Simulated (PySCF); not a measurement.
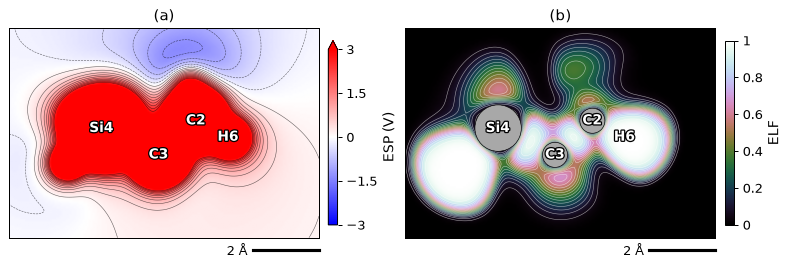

Figure 1: C$_{2}$H$_{8}$OSi. (a) electrostatic potential; (b) electron localisation function on the plane of atoms C2, C3 and Si4. Grey discs cover the atomic cores in the ELF map.

Geometry: PBE0-D3(BJ)/def2-SVP.

Theory: PBE0/pcSseg-2, SCF density, gas phase, non-relativistic in PySCF 2.14.0.

```xyz
12

O    -1.3749    0.8332    0.8980
C    -1.0321   -0.5067    0.6477
C    -0.0203   -0.6526   -0.4822
Si    1.4082    0.5835   -0.3362
H    -1.7819    1.1937    0.1026
H    -1.9309   -1.1242    0.4488
H    -0.5941   -0.8837    1.5857
H    -0.5042   -0.5019   -1.4647
H     0.3882   -1.6771   -0.5022
H     2.5120    0.1686   -1.2583
H     0.9931    1.9645   -0.7256
H     1.9382    0.6020    1.0606
```

### What does the map show?

Atoms in the plane: C, Si and H. C–C (1.52 Å): the ELF peaks at about 0.95 between the atoms (a shared electron pair). C–Si (1.89 Å): the ELF peaks at about 0.95 between the atoms: a covalent bond. C–H (1.11 Å): the ELF climbs to about 1 towards the hydrogen, as it does in any bond to H: a covalent bond by its length. Outside the dense part of the molecule the potential is most negative (−1.4 V) near O1, which lies off the plane.

Cost: the PBE0/pcSseg-2 NMR shielding run behind this (12 atoms in its input) took 32 s (wall time) on one thread of Arm Neoverse V2, with a peak memory of 1 GiB. The host was shared with other jobs.
